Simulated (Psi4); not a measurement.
**PBE0/def2-SVP run of B2NH2OF (SMILES OB1NB1F)**

What is the vertical ionisation energy of B2NH2OF at PBE0/def2-SVP? 

The results are computed with Psi4 1.11.

3 further runs of the same task are left out: 3 set aside as unsound or not needed.

**1. The structure to begin with**

B2NH2OF: 7 atoms, total charge 0, spin state singlet. SMILES: `OB1NB1F`. Geometry: relaxed at PBE0-D4/def2-TZVP. This is one conformer, not always the lowest.

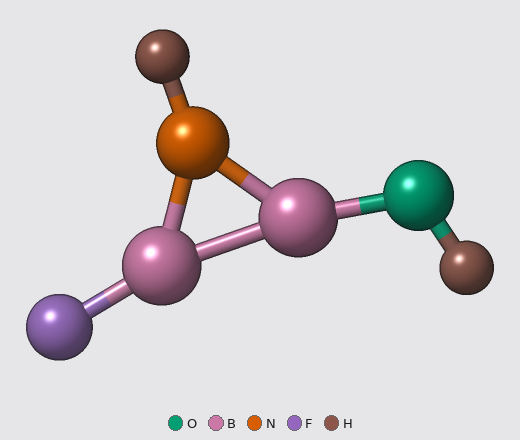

The structure, seen from a chosen angle (oxygen teal, boron pink, nitrogen orange, fluorine purple, hydrogen brown).

**2. A single-point energy at PBE0/def2-SVP**

Input file input.json:

```json
{
  "schema_name": "qcschema_input",
  "schema_version": 1,
  "molecule": {
    "schema_name": "qcschema_molecule",
    "schema_version": 2,
    "symbols": ["O", "B", "N", "B", "F", "H", "H"],
    "geometry": [-2.41261334, 0.33334769, 2.47195074, -0.7162062, 0.28383686, 0.57485469, 1.19468486, -1.45168761, -0.17914604, 1.10926924, 0.64193996, -1.8029877, 2.36215766, 1.36835069, -3.82726232, -3.45706497, 1.81451502, 2.44417177, 2.03561298, -3.118804, 0.23224734],
    "molecular_charge": 0,
    "molecular_multiplicity": 1,
    "fix_symmetry": "c1"
  },
  "driver": "energy",
  "model": {
    "method": "pbe0",
    "basis": "def2-SVP"
  },
  "keywords": {
    "puream": true,
    "e_convergence": 1e-09,
    "d_convergence": 1e-08,
    "scf_type": "pk",
    "dft_radial_points": 99,
    "dft_spherical_points": 590,
    "scf_properties": ["WIBERG_LOWDIN_INDICES", "DIPOLE", "MULLIKEN_CHARGES"]
  }
}
```

Run with:

```sh
$ psi4 --qcschema input.json -n 1 --memory 2200MB
```

stdout:

```text
[...]
  Running in c1 symmetry.
[...]
  Nuclear repulsion =  135.227784738230014
[...]
  Multiplicity = 1
[...]
  Nalpha       = 18
  Nbeta        = 18
[...]
    Number of basis functions: 80
[...]
   @RKS iter   1:  -280.02920950218879   -2.70276e-01   1.04383e-02 DIIS/ADIIS
[...]
   @RKS iter  12:  -280.32673668447018   -7.38964e-13   1.69813e-09 DIIS
[...]
    Orbital Energies [Eh]
    ---------------------
    Doubly Occupied:
       1A    -24.774988     2A    -19.234829     3A    -14.400265
       4A     -6.840949     5A     -6.819315     6A     -1.218441
       7A     -1.049492     8A     -0.909438     9A     -0.617350
      10A     -0.581378    11A     -0.552027    12A     -0.474954
      13A     -0.471116    14A     -0.430132    15A     -0.400086
      16A     -0.384869    17A     -0.331097    18A     -0.262238
[...]
  @RKS Final Energy:  -280.32673668447018
   => Energetics <=
    Nuclear Repulsion Energy =            135.2277847382300138
    One-Electron Energy =                -652.8733900432453083
    Two-Electron Energy =                 263.5684271844439763
    DFT Exchange-Correlation Energy =     -26.2495585638988089
    Empirical Dispersion Energy =           0.0000000000000000
    VV10 Nonlocal Energy =                  0.0000000000000000
    Total Energy =                       -280.3267366844701769
[...]
 Multipole Moments:
 ------------------------------------------------------------------------------------
     Multipole            Electronic (a.u.)      Nuclear  (a.u.)        Total (a.u.)
 ------------------------------------------------------------------------------------
 L = 1.  Multiply by 2.5417464519 to convert [e a0] to [Debye]
 Dipole X            :          1.6957867           -1.9078476           -0.2120609
 Dipole Y            :          1.4702947           -1.6539766           -0.1836819
 Dipole Z            :         -3.1447542            3.5364990            0.3917447
 Magnitude           :                                                    0.4818431
[...]
  Mulliken Charges: (a.u.)
   Center  Symbol    Alpha    Beta     Spin     Total
       1     O     4.05776  4.05776  0.00000 -0.11552
       2     B     2.52322  2.52322  0.00000 -0.04643
       3     N     3.50568  3.50568  0.00000 -0.01136
       4     B     2.52574  2.52574  0.00000 -0.05149
       5     F     4.54557  4.54557  0.00000 -0.09114
       6     H     0.39698  0.39698  0.00000  0.20603
       7     H     0.44505  0.44505  0.00000  0.10990
   Total alpha = 18.00000, Total beta = 18.00000, Total charge =  0.00000
  Wiberg Bond Indices using Orthogonal Lowdin Orbitals:
[...]
```

The result, in JSON:

```text
{
 "driver": "energy",
 "model": {
  "method": "pbe0",
  "basis": "def2-SVP"
 },
 "success": true,
 "return_result": -280.3267366844702,
 "properties": {
  "calcinfo_nbasis": 80,
  "calcinfo_nmo": 80,
  "calcinfo_nalpha": 18,
  "calcinfo_nbeta": 18,
  "calcinfo_natom": 7,
  "nuclear_repulsion_energy": 135.22778473823,
  "return_energy": -280.3267366844702,
  "scf_one_electron_energy": -652.8733900432453,
  "scf_two_electron_energy": 263.568427184444,
  "scf_xc_energy": -26.24955856389881,
  "scf_dipole_moment": [-0.21206089187824517, -0.18368185564362527, 0.3917447482674441],
  "scf_total_energy": -280.3267366844702,
  "scf_iterations": 12
 }
}
```

Wall time 11 s (1 thread of AMD EPYC 9B14 (Zen 4), shared host); peak memory 1 GiB.

**3. The doublet cation, same level**

Input file run.py:

```python
import psi4

psi4.set_memory(2200000000)
psi4.set_num_threads(1)
psi4.set_output_file('psi4.out', False)

mol = psi4.geometry("""
1 2
O     -2.41261334     0.33334769     2.47195074
B     -0.71620620     0.28383686     0.57485469
N      1.19468486    -1.45168761    -0.17914604
B      1.10926924     0.64193996    -1.80298770
F      2.36215766     1.36835069    -3.82726232
H     -3.45706497     1.81451502     2.44417177
H      2.03561298    -3.11880400     0.23224734
units au
symmetry c1
""")

psi4.set_options({
    'reference': 'uks',
    'puream': True,
    'e_convergence': 1e-09,
    'd_convergence': 1e-08,
    'scf_type': 'pk',
    'dft_radial_points': 99,
    'dft_spherical_points': 590,
    'maxiter': 100,
})

energy_value = psi4.energy('pbe0/def2-SVP', molecule=mol)
print(f'pbe0/def2-SVP energy: {energy_value:.10f} Eh')
for k, v in sorted(psi4.core.scalar_variables().items()):
    print(f'{k:45s} {v:18.10f}')
```

Run with:

```sh
$ python run.py
```

psi4.out:

```text
[...]
  Running in c1 symmetry.
[...]
  Nuclear repulsion =  135.227784738230014
[...]
  Multiplicity = 2
[...]
  Nalpha       = 18
  Nbeta        = 17
[...]
    Number of basis functions: 80
[...]
   @UKS iter   1:  -279.76759890427616   -8.66588e-03   8.96826e-03 ADIIS/DIIS
[...]
   @UKS iter  15:  -279.96952914805752   -7.95808e-13   2.37953e-09 DIIS
[...]
   @S^2 Observed:                7.528586512E-01
[...]
    Orbital Energies [Eh]
    ---------------------
    Alpha Occupied:
       1A    -25.040580     2A    -19.499056     3A    -14.689454
       4A     -7.168596     5A     -7.142117     6A     -1.477295
       7A     -1.307077     8A     -1.204421     9A     -0.907669
      10A     -0.834779    11A     -0.805806    12A     -0.743566
      13A     -0.725654    14A     -0.700777    15A     -0.660464
      16A     -0.656202    17A     -0.596278    18A     -0.593503
    Alpha Virtual:
      19A     -0.261175    20A     -0.168753    21A     -0.166229
      22A     -0.158785    23A     -0.118628    24A     -0.079095
      25A     -0.014688    26A      0.013750    27A      0.051000
[...]
  @UKS Final Energy:  -279.96952914805752
   => Energetics <=
    Nuclear Repulsion Energy =            135.2277847382300138
    One-Electron Energy =                -643.1131261472008873
    Two-Electron Energy =                 253.8807054059996062
    DFT Exchange-Correlation Energy =     -25.9648931450862364
    Empirical Dispersion Energy =           0.0000000000000000
    VV10 Nonlocal Energy =                  0.0000000000000000
    Total Energy =                       -279.9695291480575179
[...]
 Multipole Moments:
 ------------------------------------------------------------------------------------
     Multipole            Electronic (a.u.)      Nuclear  (a.u.)        Total (a.u.)
 ------------------------------------------------------------------------------------
 L = 1.  Multiply by 2.5417464519 to convert [e a0] to [Debye]
 Dipole X            :          1.3811356           -1.9078476           -0.5267120
 Dipole Y            :          1.6419906           -1.6539766           -0.0119860
 Dipole Z            :         -2.9277974            3.5364990            0.6087016
 Magnitude           :                                                    0.8050384
[...]
```

Standard output:

```text
pbe0/def2-SVP energy: -279.9695291481 Eh
CURRENT ENERGY                                   -279.9695291481
CURRENT REFERENCE ENERGY                         -279.9695291481
DD SOLVATION ENERGY                                 0.0000000000
DFT FUNCTIONAL TOTAL ENERGY                      -279.9695291481
DFT TOTAL ENERGY                                 -279.9695291481
DFT VV10 ENERGY                                     0.0000000000
DFT XC ENERGY                                     -25.9648931451
GRID ELECTRONS ALPHA                               18.0000000479
GRID ELECTRONS BETA                                17.0000000475
GRID ELECTRONS TOTAL                               35.0000000954
NUCLEAR REPULSION ENERGY                          135.2277847382
ONE-ELECTRON ENERGY                              -643.1131261472
PCM POLARIZATION ENERGY                             0.0000000000
PE ENERGY                                           0.0000000000
SCF ITERATION ENERGY                             -279.9695291481
SCF ITERATIONS                                     15.0000000000
SCF TOTAL ENERGY                                 -279.9695291481
TWO-ELECTRON ENERGY                               253.8807054060
XC GRID RADIAL POINTS                              99.0000000000
XC GRID SPHERICAL POINTS                          590.0000000000
XC GRID TOTAL POINTS                           389280.0000000000
```

It took 20 s on 1 thread of AMD EPYC 9B14 (Zen 4), shared host; peak memory 1 GiB.

**4. Outcome**

At PBE0/def2-SVP:

| quantity | value |
| --- | --- |
| singlet B2NH2OF: total energy | -280.32674 Eh |
| singlet B2NH2OF: dipole moment | 1.22 D |
| singlet B2NH2OF: HOMO energy | -7.14 eV |
| singlet B2NH2OF: LUMO energy | 0.52 eV |
| singlet B2NH2OF: HOMO–LUMO gap | 7.66 eV |
| doublet cation: total energy | -279.96953 Eh |
| doublet cation: HOMO energy (highest over α and β) | -16.09 eV |
| doublet cation: LUMO energy (lowest over α and β) | -12.20 eV |
| doublet cation: ⟨S²⟩ | 0.753 |
| vertical ionisation energy (to the doublet cation) | 9.720 eV |

In words: The vertical ionisation energy comes to 9.72 eV (938 kJ/mol). −ε(HOMO) before ionisation, 7.14 eV, is 2.58 eV below this ionisation energy.
